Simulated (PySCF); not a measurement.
```xyz
12

C    -2.5777    0.1433   -0.0240
C    -1.4518   -0.5465   -0.0504
O    -0.2405    0.0526   -0.0328
Si    1.2729   -0.5341   -0.0557
C     2.2632    1.0984   -0.0053
O     3.4662    1.1398   -0.0077
H    -3.5292   -0.3527   -0.0371
H    -2.5722    1.2180    0.0130
H    -1.4356   -1.6290   -0.0863
H     1.5620   -1.3594    1.1171
H     1.5555   -1.2812   -1.2813
H     1.6884    2.0500    0.0277
```

Geometry: GFN2-xTB.

Level of theory: PBE0/pcSseg-1, SCF density, gas phase, non-relativistic (PySCF).

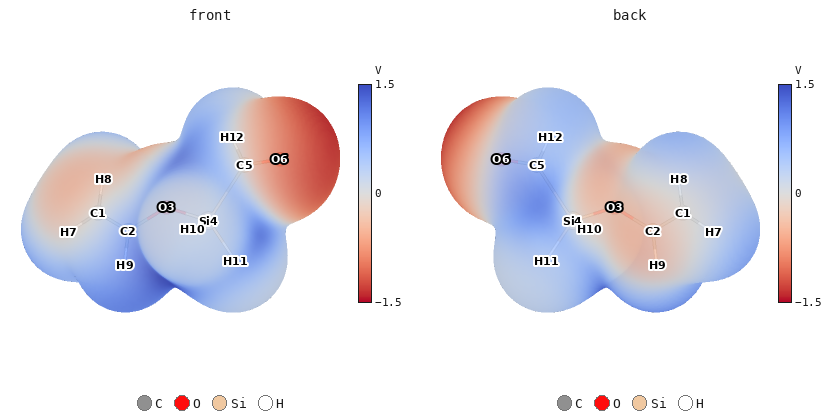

C3H6O2Si (SMILES C=CO[SiH2]C=O). The molecular electrostatic potential painted on the density surface at 0.001 e/bohr³, seen from the front and from behind; the colour scale runs from red (negative) to blue (positive).

> Where is the surface potential most negative and most positive?

The most negative region (about −1.3 V, or −30 kcal/mol for a unit charge) lies over O6, the most positive (about +1.4 V, or +32 kcal/mol for a unit charge) over Si4. O6 is a likely acceptor of a hydrogen bond.

> What dipole moment does the calculation give?

Its dipole moment is 2.60 D.

Run time: the PBE0/pcSseg-1 NMR shielding run behind this (12 atoms in its input) took 19 s of wall time on one thread of Arm Neoverse V1, with a peak memory of 0.67 GiB. The host was shared with other jobs, which can slow a run.
